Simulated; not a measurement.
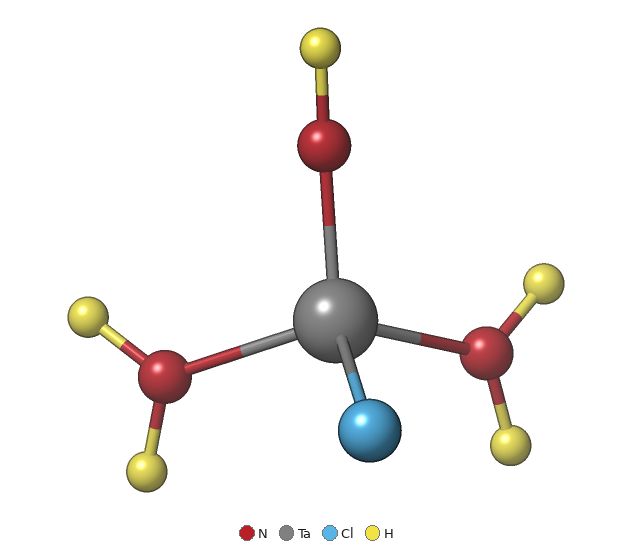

Charge 0, singlet. The geometry was computed by an optimisation with PBE-D4/def2-SVP. No frequency run is at hand to confirm it as a minimum. Properties computed with RKS PBE-D4/def2-SVP, core potentials on Ta.

Predict the main results.

The species is ClH₅N₃Ta (`[NH]=[Ta]([NH2])([NH2])[Cl]`).
- dipole moment: 3.23 D
- dispersion correction: −23.5 kJ/mol

A run of the calculation behind this (10 atoms in its input) took 19 s (wall time) on 4 threads of Intel Xeon Platinum 8488C. The host was shared, so the time is rough. The program was a development build.
